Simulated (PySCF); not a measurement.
Run report: C$_{2}$H$_{4}$FNO, excited-state calculation

The run: excited-state calculation of C$_{2}$H$_{4}$FNO, SMILES C#CF.NO. Method and program: TDDFT CAM-B3LYP/def2-SVPD, vertical, gas phase, core orbitals frozen in the response (PySCF 2.14.0).

The geometry comes from this level: PBE0-D3(BJ)/def2-SVPD.

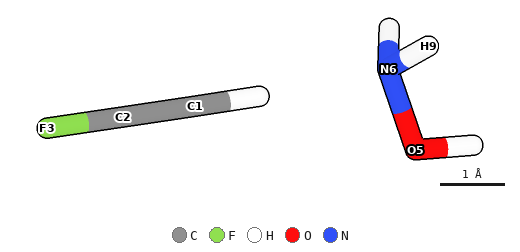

Fig. 1: The structure as given in the input (stick view, seen at a tilt; atoms are numbered from 1 in the order of the input).

## Input file
```
{"job": {"kind": "uv", "xc": "CAM-B3LYP", "basis": "def2-SVPD", "nstates": 6, "ntriplets": 2}, "charge": 0, "multiplicity": 1, "parts": [{"atoms": "0-3", "charge": 0, "multiplicity": 1}, {"atoms": "4-8", "charge": 0, "multiplicity": 1}]}
C      0.388647    -0.356321     0.002638
C      0.783878    -0.804903    -1.042745
F      1.202887    -1.282342    -2.150138
H      0.034481     0.041780     0.944768
O     -0.991229     2.071847     2.619758
N     -0.669448     0.737453     2.891284
H     -1.332682     2.485653     3.422140
H     -1.504203     0.254076     3.220745
H      0.035869     0.707962     3.626298
```

The first line tells a small driver script what to run in PySCF; the rest is the geometry in Å.

Run on 1 CPU thread, shared host.

Command:
```bash
OMP_NUM_THREADS=1 python <driver script> task.json out
```

## Log
```
coarse grid: 7888 points
cycle   1  E = -307.7963083884  dE =  5.325e-01  |g| = 6.550e-01  |ddm| = 1.004e+01
cycle   2  E = -307.7582957698  dE =  3.801e-02  |g| = 7.953e-01  |ddm| = 1.387e+00
cycle   3  E = -307.8823079576  dE = -1.240e-01  |g| = 1.075e-01  |ddm| = 1.037e+00
cycle   4  E = -307.8845245349  dE = -2.217e-03  |g| = 4.651e-02  |ddm| = 1.827e-01
cycle   5  E = -307.8849419116  dE = -4.174e-04  |g| = 1.097e-02  |ddm| = 9.701e-02
cycle   6  E = -307.8849660042  dE = -2.409e-05  |g| = 3.463e-03  |ddm| = 4.431e-02
cycle   7  E = -307.8849685472  dE = -2.543e-06  |g| = 7.767e-04  |ddm| = 9.410e-03
final grid: 77712 points
cycle   8  E = -307.9347203875  dE = -2.045e-05  |g| = 3.206e-03  |ddm| = 5.885e-02
cycle   9  E = -307.9347201090  dE =  2.785e-07  |g| = 3.552e-03  |ddm| = 7.437e-03
cycle  10  E = -307.9347226579  dE = -2.549e-06  |g| = 3.206e-04  |ddm| = 3.731e-03
cycle  11  E = -307.9347226719  dE = -1.398e-08  |g| = 2.226e-04  |ddm| = 6.275e-04
cycle  12  E = -307.9347226824  dE = -1.046e-08  |g| = 4.606e-05  |ddm| = 3.419e-04
cycle  13  E = -307.9347226828  dE = -4.769e-10  |g| = 2.064e-05  |ddm| = 1.166e-04
converged SCF energy = -307.9347226828

Static polarisability (au): isotropic 42.323, principal 33.514 37.181 56.273

Singlet excitations
state   eV       nm        f      main configurations
  1   6.5727    188.6   0.01585   H-2->L 0.95
  2   6.9551    178.3   0.04192   H->L+1 0.84
  3   6.9599    178.1   0.04249   H-1->L+1 0.85
  4   7.0861    175.0   0.00010   H->L+5 0.35, H-1->L+6 0.25, H-1->L+4 0.16
  5   7.2979    169.9   0.00527   H-3->L 0.93
  6   7.3378    169.0   0.01047   H-1->L+5 0.27, H->L+6 0.19, H-2->L+2 0.17

Triplet excitations (Tamm-Dancoff, eV): 5.8335 6.2232

== part 1 alone, relaxed ==
coarse grid: 3880 points
cycle   1  E = -176.2887713749  dE =  4.434e-01  |g| = 4.098e-01  |ddm| = 6.282e+00
cycle   2  E = -176.2726462054  dE =  1.613e-02  |g| = 4.822e-01  |ddm| = 1.243e+00
cycle   3  E = -176.3218766782  dE = -4.923e-02  |g| = 8.768e-02  |ddm| = 7.142e-01
cycle   4  E = -176.3236758930  dE = -1.799e-03  |g| = 3.043e-02  |ddm| = 1.107e-01
cycle   5  E = -176.3238248554  dE = -1.490e-04  |g| = 6.969e-03  |ddm| = 6.049e-02
cycle   6  E = -176.3238341274  dE = -9.272e-06  |g| = 1.323e-03  |ddm| = 3.312e-02
final grid: 39392 points
cycle   7  E = -176.3522520363  dE = -1.086e-05  |g| = 9.579e-04  |ddm| = 4.408e-02
cycle   8  E = -176.3522520455  dE = -9.260e-09  |g| = 1.000e-03  |ddm| = 4.485e-03
cycle   9  E = -176.3522522560  dE = -2.105e-07  |g| = 2.487e-04  |ddm| = 1.331e-03
cycle  10  E = -176.3522522698  dE = -1.375e-08  |g| = 1.050e-04  |ddm| = 4.534e-04
cycle  11  E = -176.3522522717  dE = -1.884e-09  |g| = 2.540e-05  |ddm| = 8.433e-05
cycle  12  E = -176.3522522718  dE = -1.339e-10  |g| = 4.529e-06  |ddm| = 3.154e-05
converged SCF energy = -176.3522522718

Static polarisability (au): isotropic 23.037, principal 18.097 18.097 32.916

Singlet excitations
state   eV       nm        f      main configurations
  1   7.1031    174.5   0.00015   H->L+2 0.33, H-1->L+3 0.33, H-1->L+2 0.16
  2   7.1880    172.5   0.04622   H->L 0.65, H-1->L 0.31
  3   7.1883    172.5   0.04607   H-1->L 0.65, H->L 0.30
  4   7.3698    168.2   0.00003   H->L+2 0.47, H-1->L+3 0.47
  5   7.3698    168.2   0.00003   H-1->L+2 0.47, H->L+3 0.47
  6   8.7772    141.3   0.00744   H-1->L+1 0.79, H->L+1 0.18

Triplet excitations (Tamm-Dancoff, eV): 5.8290 6.3939

== part 2 alone, relaxed ==
coarse grid: 4008 points
cycle   1  E = -131.5007197310  dE =  8.622e-02  |g| = 5.070e-01  |ddm| = 2.205e+00
cycle   2  E = -131.4888208453  dE =  1.190e-02  |g| = 5.974e-01  |ddm| = 1.065e+00
cycle   3  E = -131.5526839677  dE = -6.386e-02  |g| = 6.486e-02  |ddm| = 4.250e-01
cycle   4  E = -131.5533955193  dE = -7.116e-04  |g| = 1.458e-02  |ddm| = 6.409e-02
cycle   5  E = -131.5534334309  dE = -3.791e-05  |g| = 7.069e-03  |ddm| = 3.032e-02
cycle   6  E = -131.5534443149  dE = -1.088e-05  |g| = 4.187e-04  |ddm| = 5.616e-03
cycle   7  E = -131.5534444279  dE = -1.130e-07  |g| = 6.992e-05  |ddm| = 1.903e-03
final grid: 38320 points
cycle   8  E = -131.5748450318  dE = -1.020e-05  |g| = 2.393e-03  |ddm| = 1.242e-02
cycle   9  E = -131.5748450128  dE =  1.895e-08  |g| = 2.546e-03  |ddm| = 5.855e-03
cycle  10  E = -131.5748463584  dE = -1.346e-06  |g| = 1.307e-04  |ddm| = 3.024e-03
cycle  11  E = -131.5748463622  dE = -3.777e-09  |g| = 1.243e-04  |ddm| = 1.962e-04
cycle  12  E = -131.5748463651  dE = -2.900e-09  |g| = 1.919e-05  |ddm| = 8.706e-05
cycle  13  E = -131.5748463652  dE = -1.210e-10  |g| = 3.284e-06  |ddm| = 2.773e-05
converged SCF energy = -131.5748463652

Static polarisability (au): isotropic 17.944, principal 16.455 16.723 20.654

Singlet excitations
state   eV       nm        f      main configurations
  1   6.3419    195.5   0.01231   H->L 0.96
  2   7.1971    172.3   0.00628   H-1->L 0.91
  3   7.2105    171.9   0.02870   H->L+1 0.88
  4   8.2554    150.2   0.01091   H->L+2 0.96
  5   8.4844    146.1   0.02533   H-1->L+1 0.91
  6   9.1884    134.9   0.01744   H->L+3 0.65, H->L+4 0.15

Triplet excitations (Tamm-Dancoff, eV): 5.9833 6.5800
```

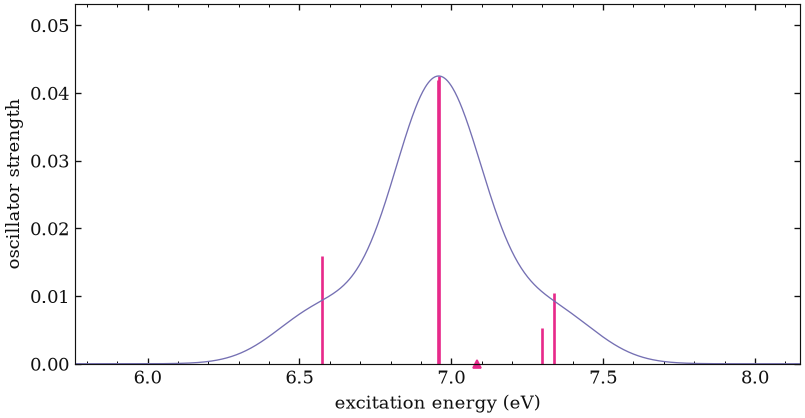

Fig. 2: Computed excitations as sticks (degenerate states added up, dark ones marked on the axis), with a Gaussian envelope of 0.35 eV full width at half maximum, scaled to the tallest. Of the 6 states the lowest lies at 6.57 eV (f = 0.016); the strongest line is at 6.96 eV, or 178 nm (f = 0.042).

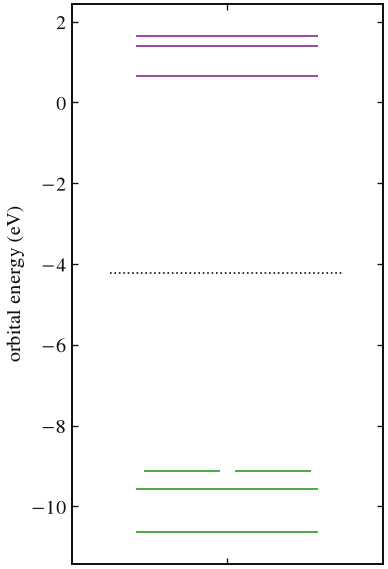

Fig. 3: Orbital energies near the frontier; the dotted line parts filled from empty levels, and levels within 0.02 eV of each other stand side by side. Highest filled −9.12 eV, lowest empty 0.66 eV, 9.78 eV apart.

## Summary

```tsv
quantity	value
outcome	converged
total energy	−307.934723 hartree
HOMO	−9.12 eV
LUMO	0.66 eV
dipole moment	4.55 D
mean polarisability	42.32 a.u.
lowest singlet excitation	6.57 eV
wall time	12 s
peak memory	0.64 GiB
```

Hardware used: one thread of Arm Neoverse V2. The machine was shared with other jobs.
